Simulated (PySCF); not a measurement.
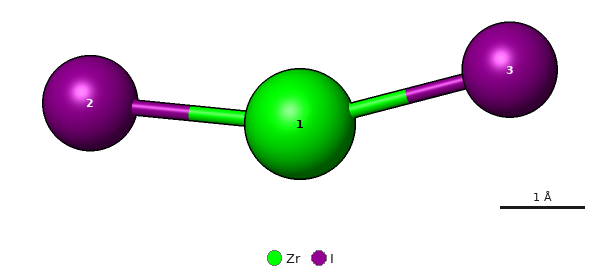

*The structure (ball-and-stick view, seen at a tilt; atoms are numbered from 1 in the order of the input). Sticks mark near contacts.*

Bond lengths as drawn: I–Zr 2.70 Å.

**Run report: ZrI2, frequency calculation**

- system: ZrI2
- method: UKS-based PBE0, Zr def2-TZVP with ECP28, I def2-TZVP with ECP28; non-relativistic Hamiltonian with a scalar-relativistic core potential; density fitting (PySCF 2.14.0)

**The input**
```python
from pyscf import gto, scf, dft
mol = gto.M(atom='''
Zr    -0.348693    -0.000000    -0.000000
I      0.117465     2.664103     0.000000
I      0.117465    -2.664103     0.000000''',
    basis={'Zr': 'def2-TZVP', 'I': 'def2-TZVP'},
    ecp={'Zr': 'def2-TZVP', 'I': 'def2-TZVP'},
    charge=0, spin=0)
mf = dft.UKS(mol, xc='PBE0')
mf.grids.atom_grid = (75, 302)
aux = {'Zr': 'def2-universal-JKFIT', 'I': 'def2-universal-JKFIT'}
mf = mf.density_fit(auxbasis=aux)
mf.conv_tol = 1e-09
mf.diis_space = 10
mf.max_cycle = 60
mf.verbose = 4
mf.kernel()
```

The script is an equivalent of the set-up of the self-consistent field. The run itself was carried out by a driver, which started from the orbitals of the step before it where there was one and computed the further properties.

Machine: 4 threads of AMD EPYC (Zen 5), 176 GiB of memory available, shared host.

Run as:
```bash
OMP_NUM_THREADS=4 python axn.py task.json out
```

**The program's output**
```
init E= -642.551582235526
  alpha nocc = 31  HOMO = -0.217515990896346  LUMO = -0.100732520946885
  beta  nocc = 31  HOMO = -0.220243326539375  LUMO = -0.100732520946885
  HOMO = -0.217515990896  LUMO = -0.100732520947  gap/eV = 3.17784
cycle= 1 E= -642.551582235527  delta_E= -1.36e-12  |g|= 2e-06  |ddm|= 4.42e-06
  alpha nocc = 31  HOMO = -0.217516064569495  LUMO = -0.100732661936119
  beta  nocc = 31  HOMO = -0.220243414277144  LUMO = -0.100732661936119
  HOMO = -0.217516064569  LUMO = -0.100732661936  gap/eV = 3.17784
Extra cycle  E= -642.551582235529  delta_E= -2.16e-12  |g|= 2.38e-06  |ddm|= 3.8e-06
converged SCF energy = -642.551582235529  <S^2> = 0.96572776  2S+1 = 2.2052009
```

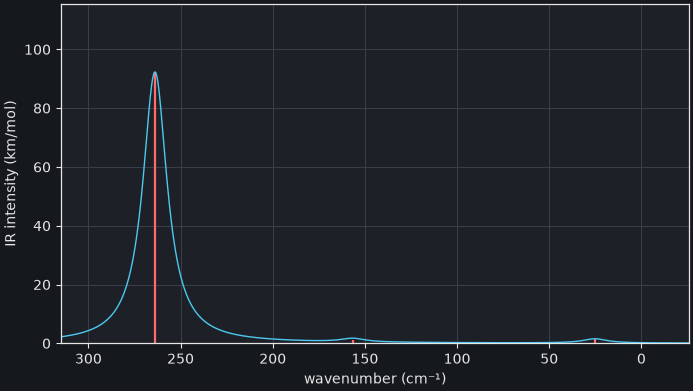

*Harmonic infrared spectrum, unscaled: sticks (degenerate modes added up, dark ones marked on the axis) with a Lorentzian envelope of 16 cm⁻¹ full width, scaled to the tallest stick.*

3 modes from 25 to 264 cm⁻¹, none imaginary. The strongest line is at 264 cm⁻¹ (92 km/mol). All modes, in cm⁻¹ (km/mol): 25 (1.4), 156 (1.2), 264 (92).

**Key numbers**

```tsv
quantity	value
outcome	converged
total energy	−642.551582 hartree
⟨S²⟩	0.966
HOMO	−5.92 eV
LUMO	−2.75 eV
zero-point energy	0.001015 hartree
dipole moment	0.79 D
wavenumbers, lowest and highest	25 and 264 cm⁻¹
wall time	51 s (CPU time 3.3 min)
peak memory	1.4 GiB
```

**Notes**

Checks after the run noted: spin contamination. ⟨S²⟩ is 0.97 against 0.00 for a pure state: the solution is spin-contaminated.
